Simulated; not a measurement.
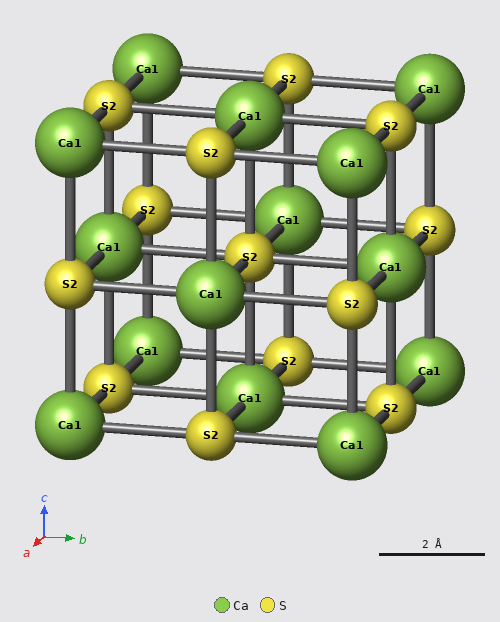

**Figure 1.** The input geometry (ball-and-stick view of the cell 4 times as large as that of the calculation, set on its symmetry axes, seen slightly off an axis; atoms are numbered from 1 in the order of the input). An atom can appear more than once, as a periodic image. Near neighbours in the periodic cell (some may lie outside the picture): Ca has 6 S at 2.81 Å; S has 6 Ca at 2.81 Å.

## Run report: CaS, single-point calculation

- system: CaS (Fm-3m, 2 atoms in the cell)
- method: DFT, LDA, plane waves, PAW, no spin polarisation

Figures and captions count atoms from 1; the log counts them from 0 in places.

What the program printed
```
Engine: dft, aarch64-unknown-linux-gnu
Pseudopotentials: kind: paw
Pseudopotential: Ca, paw, valence charge 10, recommended cutoff 420 eV (normal), Ca.paw
Pseudopotential: S, paw, valence charge 6, recommended cutoff 420 eV (normal), S.paw
Functional definition: SPW92
  exchange = slater_x
  correlation = pw_c
Crystal: 2 atoms, lattice volume = 44.286 Å³
Basis set: ecut = 420 eV, 893 PW (Γ)
Bands: 12, of which v1, the nominal top of the filled ones, is band 8 counted from 1 (7 counted from 0)
Symmetry: 48 space group operations
Space group: Fm-3m (ITA 225), of the structure as read, at distance tolerance 3.5e-5 Å
k-points: 29 of 512
Non-local potential: Ca, projectors of the file, l = 0: 3, l = 1: 2, l = 2: 2
Non-local potential: S, projectors of the file, l = 0: 2, l = 1: 2, l = 2: 2
PAW form: soft (Blöchl's): semilocal exchange-correlation on the pseudo side does not see the compensation charge
PAW frozen core: Ca, regenerated for the run's functional, and the local potential with it (the file was generated under x = pbe(κ = 0.804, μ = 0.2195149727645171), c = pbe(β = 0.06672455060314922))
PAW frozen core: S, regenerated for the run's functional, and the local potential with it (the file was generated under x = pbe(κ = 0.804, μ = 0.2195149727645171), c = pbe(β = 0.06672455060314922))
PAW one-centre angular grid: Ca, 110 points (default); XC on 64 Gauss nodes
PAW one-centre angular grid: S, 110 points (default); XC on 64 Gauss nodes
Initial density: superposition of atomic densities (chi_scale 0.3, normalization cell, long waves kept (reshape's long-wave potential 0.00 eV rms))
Initial wavefunctions: pseudopotential atomic-orbital guess
Functional: x = slater, c = lda
SCF iter   1: F=—  HF=-2652.804600 eV  |F-HF|=—  |Δ(HF+E_count)|=         —  Δρ=1.79e-1  dr2=2.79e1  ethr=3.10e-3  ⟨swp⟩=7.1  Hψ=2668  notcnv=0
preconditioner: auto → none  [insulator: Δε(μ)=0.154 eV  Ē_g=5.266 eV  σ=0.001 eV  W_gap=1.00  n_scr=14 (ndim 8)  ℏωp=15.8 eV  f_vac=0.000  D(μ)=0.00/eV (n_scr^D=0)  ε∞_Penn≈10.0]
SCF iter   2: F=—  HF=-2649.943976 eV  |F-HF|=—  |Δ(HF+E_count)|=    2.86e0  S|Δr|=    0.00e0  Δρ=1.03e-1  dr2=8.14e0  ethr=3.10e-3  ⟨swp⟩=5.2  Hψ=1339  notcnv=0  defer=4
SCF iter   3: F=—  HF=-2646.881235 eV  |F-HF|=—  |Δ(HF+E_count)|=    3.06e0  S|Δr|=    0.00e0  Δρ=2.51e-2  dr2=5.02e-1  ethr=3.10e-3  ⟨swp⟩=4.6  Hψ=1121  notcnv=0  defer=3
SCF iter   4: F=—  HF=-2646.694005 eV  |F-HF|=—  |Δ(HF+E_count)|=   1.87e-1  S|Δr|=    0.00e0  Δρ=4.49e-3  dr2=5.12e-3  ethr=3.10e-3  ⟨swp⟩=4.1  Hψ=901  notcnv=0  defer=1
SCF iter   5: F=—  HF=-2646.693455 eV  |F-HF|=—  |Δ(HF+E_count)|=   5.51e-4  S|Δr|=    0.00e0  Δρ=6.91e-4  dr2=2.28e-4  ethr=3.20e-5  ⟨swp⟩=2.9  Hψ=812  notcnv=0  defer=2
SCF iter   6: F=—  HF=-2646.693434 eV  |F-HF|=—  |Δ(HF+E_count)|=   2.08e-5  S|Δr|=    0.00e0  Δρ=3.96e-4  dr2=1.24e-4  ethr=1.43e-6  ⟨swp⟩=3.9  Hψ=723  notcnv=0  defer=4
SCF iter   7: F=—  HF=-2646.693386 eV  |F-HF|=—  |Δ(HF+E_count)|=   4.80e-5  S|Δr|=    0.00e0  Δρ=1.20e-4  dr2=1.25e-5  ethr=7.72e-7  ⟨swp⟩=4.3  Hψ=768  notcnv=0  defer=1
SCF iter   8: F=—  HF=-2646.693382 eV  |F-HF|=—  |Δ(HF+E_count)|=   3.40e-6  S|Δr|=    0.00e0  Δρ=3.22e-5  dr2=1.01e-6  ethr=7.80e-8  ⟨swp⟩=4.3  Hψ=775  notcnv=0  defer=1
SCF iter   9: F=—  HF=-2646.693382 eV  |F-HF|=—  |Δ(HF+E_count)|=   3.58e-7  S|Δr|=    0.00e0  Δρ=1.29e-5  dr2=1.60e-7  ethr=6.25e-10  ⟨swp⟩=6.4  Hψ=1912  notcnv=0
SCF iter  10: F=-2646.693382 eV  HF=-2646.693382 eV  |F-HF|=8.19e-12  |Δ(HF+E_count)|=   6.85e-8  S|Δr|=    0.00e0  Δρ=2.09e-7  dr2=1.18e-11  ethr=6.25e-10  ⟨swp⟩=5.0  Hψ=1575  notcnv=0
SCF 1 converged in 10 iterations: F = -2646.693382 eV  dr2 = 1.18e-11
  greatest PAW one-centre occupation: 0.996 electrons in one spin orbital (limit 2), on the Ca atom at site 0 (counted from 0), in its partial waves of l = 0
```

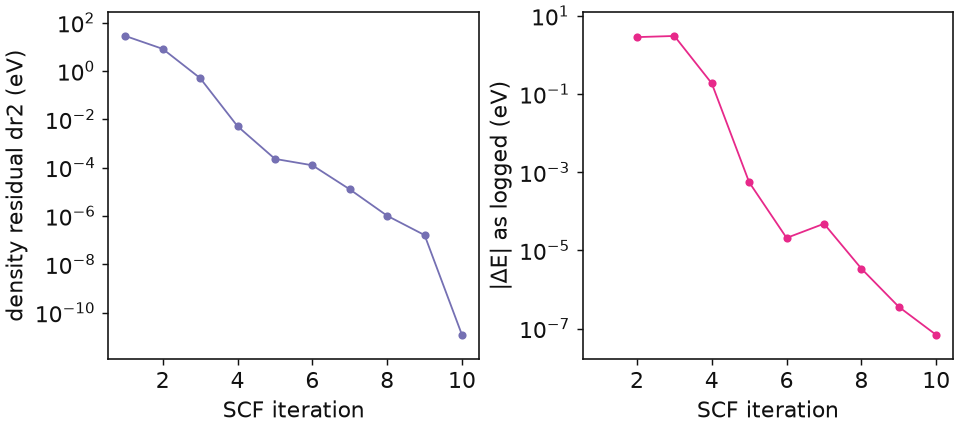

**Figure 2.** Convergence of the self-consistent field: density residual dr2 and size of the energy change against the SCF iteration. The residual falls at every step.

```
SCF converged after 10 iterations
Stability not checked: this state was not tested for a lower state beside it, because cold or Methfessel-Paxton smearing, or corrected tetrahedra, fill the levels in a way that the test cannot read (fill_not_monotonic; see scf.lower_state_search)
Free energy (F): -2646.693382 eV
Harris-Foulkes:  -2646.693382 eV  (|F-HF|=8.19e-12)
Internal energy: -2646.693382 eV  (E = F + TS)
E sigma→0 (E₀):  -2646.693382 eV
Fermi energy:    7.208046 eV
Step filling:    the computed levels leave a gap of 2.0490 eV = 2049.0 smearing widths at the electron count; against every level under it full and every level over it empty, smearing changes F+E_penalty+E_count by +0.00e0 meV and its σ→0 estimate by +0.00e0 meV
--- Per-component energies (eV) ---
  E_band       = -129.490646
  E_kinetic    = 386.930832
  E_local      = -808.643412  (includes V_loc(G=0)·N_el)
  E_nonlocal   = 96.157501
  E_hartree    = 263.789968
  E_xc         = -233.255994
  E_vxc        = -260.066458  (∫ρ·V_xc dr)
  E_paw        = -1385.103819  (= ΣΔE_a)
  E_vpaw       = -71.449095  (= ΣTr[D̂ρ^β])
  E_aug_tail   = -0.000004  (compensation charges beyond the density's cutoff)
  E_ewald      = -967.004816
  E_core_change = 0.436363  (= ΣΔE_core)
  E_smearing   = -0.000000  (= −TS)
  E_closure    = -0.000000  (closes the sum)
  Σ components = -2646.693382   (vs F -2646.693382, Δ=0.00e0)
--- Forces (eV/Å), atoms counted from 1 ---
  atom   1  Ca    -0.00000000     0.00000000    -0.00000000
  atom   2  S      0.00000000    -0.00000000    -0.00000000
  max |Σ_I F_I| component: 4.37e-30 eV/Å
--- Stress (GPa, compression-positive) ---
       -1.785625      -0.000000      -0.000000
       -0.000000      -1.785625      -0.000000
        0.000000      -0.000000      -1.785625
  P = ⅓ Tr σ = -1.7856 GPa (-17.856 kbar)
--- Band table (eV; the first three rows and the last of 29) ---
  k-point 0: bands = ["-32.5138", "-13.7425", "-13.7425", "-13.7425", "-5.2612", "6.1835", "6.1835", "6.1835", "10.1363", "10.1363", "10.1363", "10.3239"]
  k-point 1: bands = ["-32.5115", "-13.7749", "-13.7449", "-13.7449", "-5.1387", "5.4666", "5.9283", "5.9283", "10.1572", "10.3806", "10.3806", "11.1170"]
  k-point 2: bands = ["-32.5061", "-13.8512", "-13.7506", "-13.7506", "-4.8271", "4.2204", "5.4371", "5.4371", "10.2944", "10.9972", "10.9972", "12.3500"]
  k-point 28: bands = ["-32.4936", "-13.8503", "-13.8503", "-13.8170", "-4.4371", "4.2809", "4.2809", "4.5041", "10.8687", "10.8687", "12.1202", "12.6392"]
```

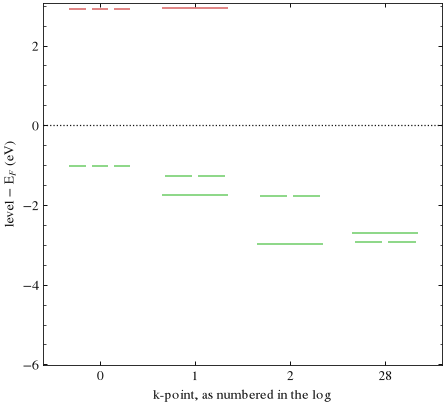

**Figure 3.** Kohn–Sham levels near the Fermi level (dotted) at the few k-points that the log prints; levels within 0.02 eV of each other stand side by side. Among these points the highest filled and lowest empty levels are 3.95 eV apart; the gap on the full mesh, 2.05 eV, has an edge at a point that isn't printed.

The run was set up as follows.

The input
```yaml
crystal:
  lattice:
    - [0.0, 2.8081, 2.8081]
    - [2.8081, 0.0, 2.8081]
    - [2.8081, 2.8081, 0.0]
  atoms:
    - { symbol: Ca, position: [0.0, 0.0, 0.0] }
    - { symbol: S, position: [0.5, 0.5, 0.5] }
basis:
  ecutwfc: 420
kpoints:
  mp_grid: { grid: [8, 8, 8] }
hamiltonian:
  xc: lda
scf:
  occupations: { method: methfessel_paxton, width: 0.001 }
  initial_density: { chi_scale: 0.3 }
output:
  forces: true
  eigenvalues: true
  stress: true
```

Launch command:
```bash
dft run input.yaml --threads 1 --pin off --max-ram 1228MiB --backend cpu --events-out ev --progress --plain --runs-dir out
```

Key numbers

| quantity | value |
| --- | --- |
| outcome | converged |
| space group (tolerance 0.01 Å) | Fm-3m (225) |
| electrons treated | 16 |
| free energy | −2646.6934 eV |
| Fermi energy | 7.208 eV |
| gap on the k-point mesh | 2.05 eV |
| pressure | −1.79 GPa |
| largest force (length of the vector) | under 0.001 eV/Å |
| hardware | 1 thread of Arm Neoverse V2, 128 GiB of memory available, shared host |
| wall time | 1.6 s |
| peak memory | 0.25 GiB |

Remarks

Settings chosen away from the usual ones: scf.initial_density.chi_scale set to 0.3; scf.occupations.method set to methfessel_paxton (from gaussian); scf.occupations.width set to 0.001 (from 0.02).
